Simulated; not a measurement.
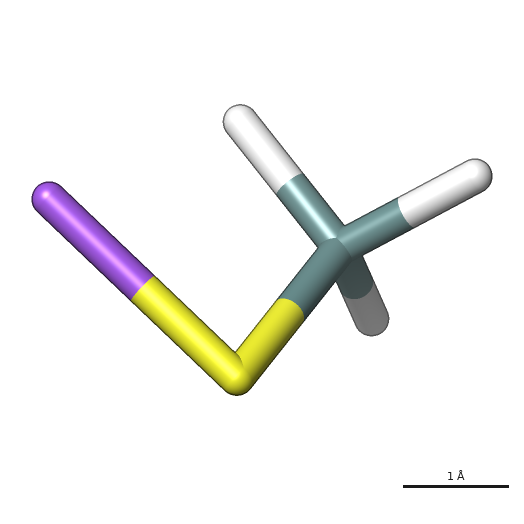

Source: calculation with the program.

The picture shows a molecular structure as a stick model. Every bond is drawn as one stick, whatever its order. Colours: sodium purple, sulfur yellow, germanium teal, hydrogen white.

> What is the molecular formula?

GeH3NaS, 6 atoms: 1 germanium, 3 hydrogen, 1 sodium and 1 sulfur.

> How many bonds of each kind are drawn?

3 Ge–H, 1 Na–S, 1 Ge–S.

> How many sets of symmetry-equivalent atoms are there?

5: 1 Na, 1 S, 1 Ge, 2 H, 1 H.

> What is its SMILES?

[Na][S][GeH3]

> Give the symmetry (Schoenflies symbol).

Cs.

Cost: the PBE0-D4/def2-TZVP relaxation behind this (6 atoms in its input) needed 67 s on 2 threads of Arm Neoverse V1. The host was shared with other jobs. The program was a development build.
